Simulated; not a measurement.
# Distances in amorphous Ta₂O₅

Amorphous Ta₂O₅ at 6.97 g/cm³. 84 atoms were held at 3200 K for 0.7 ps with the machine-learned potential MACE-MP-0b2 and cooled to 300 K within 2.7 ps, which gives the atoms little time to settle. After that cell and atoms were relaxed with PBE, which took the density from 7.20 to 6.97 g/cm³. g(r) compares the number of pairs at each distance with that of a uniform spread of atoms; distances are smeared by 0.05 Å.

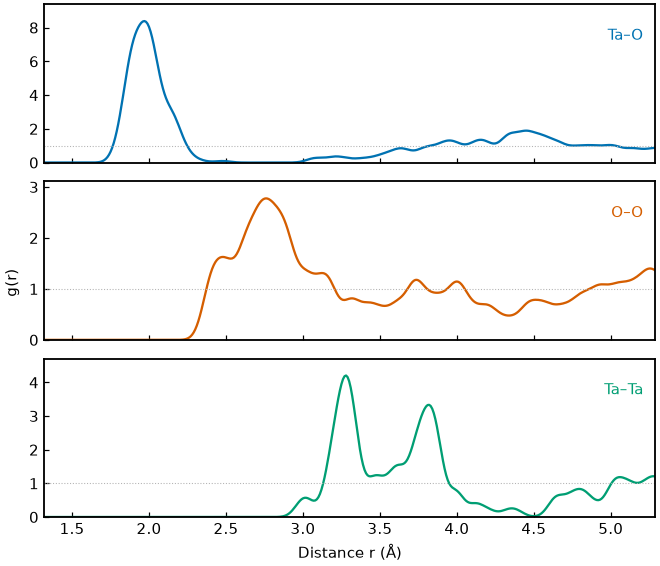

The Ta–O bonds average 2.01 Å, with a spread of 0.12 Å, and no Ta–O pair lies between 2.48 and 3.05 Å, so neighbours can be counted without a choice of cutoff: 5.79 for each Ta atom on average. Beyond 5.3 Å, half the width of the box, the cell's own copies would show.

Unless a measurement is named, the values are calculated.

Run time: 4.7 min on 4 threads of Arm Neoverse V2, shared host (cell relaxation, PBE, Ta2O5, 84 atoms, k-mesh 1×1×1, cutoff 420 eV).
